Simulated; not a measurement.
# Cl₃H₂NSi···H₂O: what the fields show

Input

```
crystal:
  periodic: [false, false, false]
  atoms:
    - {symbol: Si, position_ang: [-0.200793, 1.178118, -0.578559]}
    - {symbol: O, position_ang: [-0.159417, -2.560315, 0.582239]}
    - {symbol: Cl, position_ang: [0.169301, 0.088482, -2.251084]}
    - {symbol: Cl, position_ang: [-2.183424, 1.224824, -0.166521]}
    - {symbol: Cl, position_ang: [0.418782, 3.083298, -0.941463]}
    - {symbol: H, position_ang: [-0.007391, -1.606677, 0.623160]}
    - {symbol: N, position_ang: [0.572026, 0.405314, 0.721696]}
    - {symbol: H, position_ang: [-0.484526, -2.720975, -0.305744]}
    - {symbol: H, position_ang: [0.310234, 0.676202, 1.658954]}
    - {symbol: H, position_ang: [1.565307, 0.231828, 0.657421]}
basis:
  gaussian: {orbitals: def2-TZVPP}
hamiltonian: {xc: pbe0, dispersion: d4}
output: {orbitals: {seedname: orbitals}}
```

Launched as:

```sh
dft run in.yaml --threads 8 --pin off --events-out ev --progress --plain --max-ram 19148MiB
```

The product side of a reaction path; geometry: PBE0-D4/def2-TZVP.

These are results of RKS PBE0-D4/def2-TZVPP, not measurements.

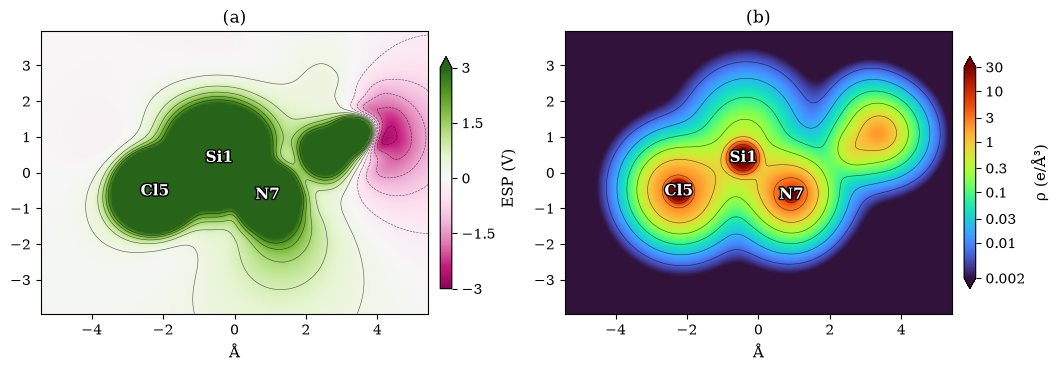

Figure 1. (a) molecular electrostatic potential; (b) total electron density on the plane of atoms Cl5, Si1 and N7.

Question: What does the map show?

Answer:
- The section cuts through Si, Cl and N sites.
- Si–N (1.70 Å): the density is about 1.2 e/Å³ at the midpoint.
- Si–Cl (2.04 Å): ρ is about 0.95 e/Å³ halfway.
- Outside the dense part of the complex the potential is most negative (−2.6 V) near O2, which lies off the plane.

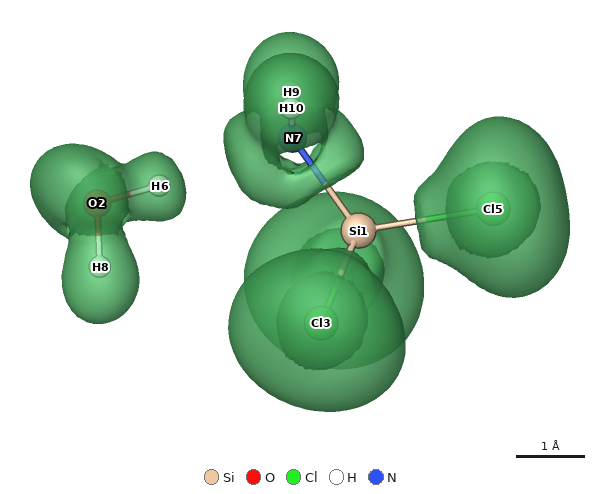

Figure 2. Isosurface of the ELF at 0.75 (green), seen across its widest extent. Only the valence region is drawn (cores and ρ < 0.01 e/Å³ removed).

Question: Describe the localisation domains.

Answer: At this value the surface marks out three regions on Cl in which the atom's valence shell and bonds are merged, one joined region spread over several atoms (H, N), in which their bonds and any lone pairs are merged and one joined region spread over several atoms (H, O), in which their bonds and any lone pairs are merged. Along the contacts the grid gives the following. N7···H6 (2.10 Å): the ELF dips to about 0.10 between them; by its geometry a hydrogen bond between the two molecules, with no shared pair. Si–N (1.70 Å): the ELF peaks at about 0.90 between the atoms, as expected for a shared but strongly polarised pair.

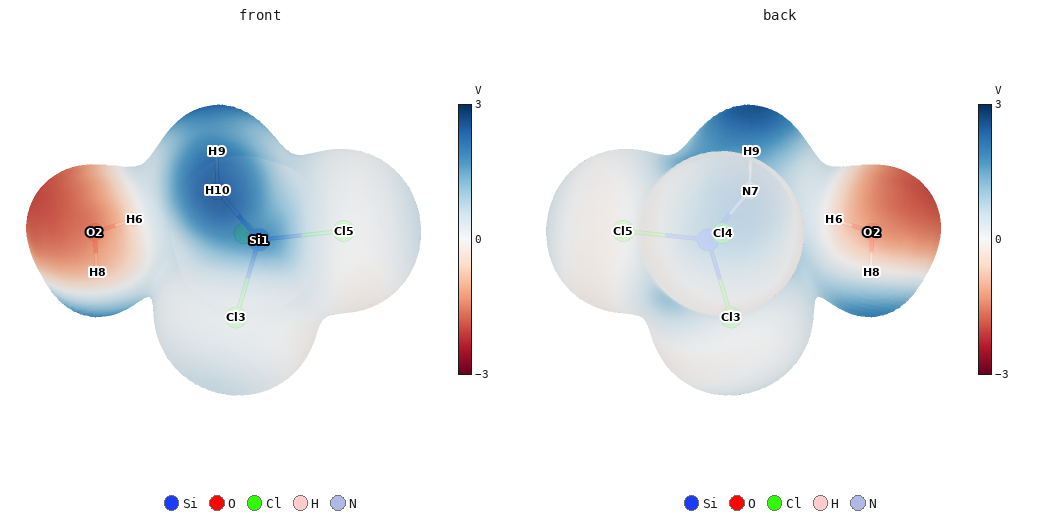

Figure 3. The electrostatic potential painted on the density surface at 0.002 e/bohr³, seen from the front and from behind; the colour scale runs from red (negative) to blue (positive).

Question: Describe the electrostatic potential map.

Answer: The most negative region (about −1.9 V) lies over O2, the most positive (about +2.5 V) over H9 and H10. Cl4 shows a σ-hole: about +0.5 V at the tip opposite its bond, against about 0.0 V on its flanks. Cl5 shows a σ-hole: about +0.5 V at the tip opposite its bond, against about 0.0 V on its flanks. O2 is a likely acceptor of a hydrogen bond.

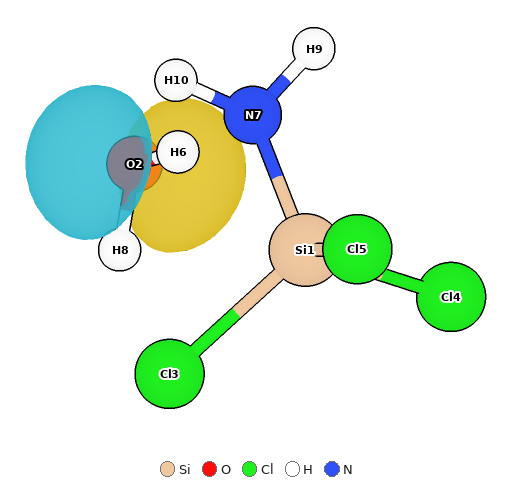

Figure 4. The HOMO at ±0.2 Å⁻³ᐟ² (yellow and cyan are the two phases), seen at an oblique angle.

Question: Where does this orbital lie, and at what energy?

Answer: It lies mainly on O2 (about 90 %) and H8 (about 5 %); largely a lone pair of O2. Its energy is −8.40 eV.

Run time: the PBE0-D4/def2-TZVPP run behind this (10 atoms in its input) took 2.4 s of wall time on 8 threads of Arm Neoverse V2. The host was shared, and the program was a development build.
